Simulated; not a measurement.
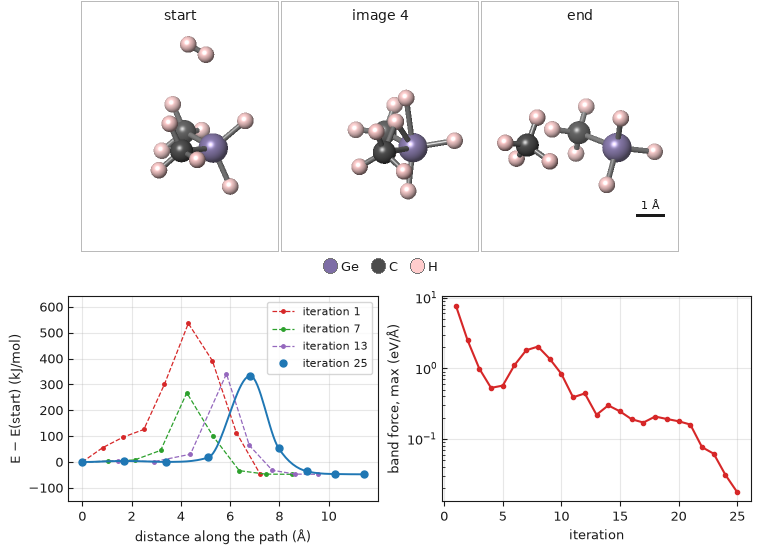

A search for the minimum-energy path of C2H10Ge, made up of C₂H₈Ge and H$_{2}$ by the nudged elastic band. Images are numbered from 0 (start) to 8 (end). The plot follows the band through its iterations. The picture is a ball-and-stick view, seen from a free direction.

All numbers below come from RKS B3LYP-D4/def2-mTZVP. Set-up: 7 movable images; climbing image; force threshold 0.03 eV/Å; iteration limit 60; starting path through a guess of the saddle point.

How did the profile develop, and is the result final?

The run is converged, with reservations. The band converged in 25 iterations. The largest component of the band force went from 7.7 to 0.018 eV/Å. The climbing image converged on the top of the path. Its vibrational analysis gives one imaginary mode (1931i cm⁻¹), as a transition state must have. The first iteration put the highest image at 535.9 kJ/mol. Forward barrier 333.2 kJ/mol, backward barrier 380.8 kJ/mol, with image 4 at the top; the reaction energy is −47.6 kJ/mol.

Limits of the set-up: the start holds two separate molecules, 2.8 Å apart at their closest, whose relative position is a soft coordinate.

The run took 14 min on 2 threads of Arm Neoverse N1, on a shared host, peak memory 0.26 GiB.
